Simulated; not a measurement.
System: the radon ion Rn²⁺, configuration [Xe] 4f14 5d10 6s2 6p4 (high spin). Theory: scalar-relativistic Kohn-Sham, LDA (Slater exchange, VWN5 correlation), spin-polarised, spherical densities, finite nucleus (computed with the in-house radial solver).

```
Z 86
configuration [Hg] 6p4
relativity scalar-relativistic
functional lda,vwn5
spin polarised
nucleus finite rms 5.6915 fm
c 137.035999084
response adiabatic LDA kernel
```

Wanted: the radial spin density.

The curve integrates to 2 unpaired electrons, held by 6p (+2). Its largest value, 1.26 electrons/bohr, lies near r = 2.0 bohr. Regions of the opposite sign hold 0.0035 electrons in all, from the polarisation of filled shells.

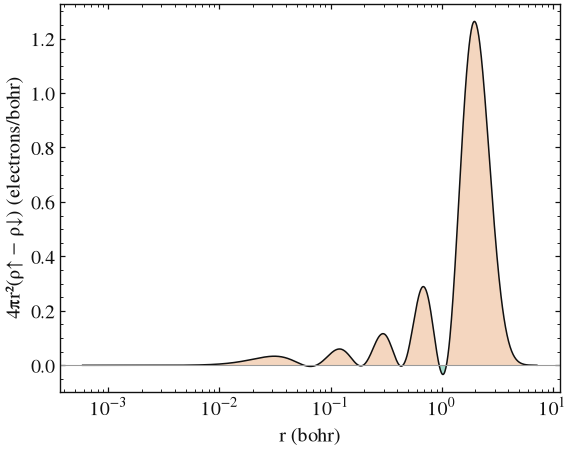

The run behind this took 5.9 s (wall time) on one thread (processor not recorded).
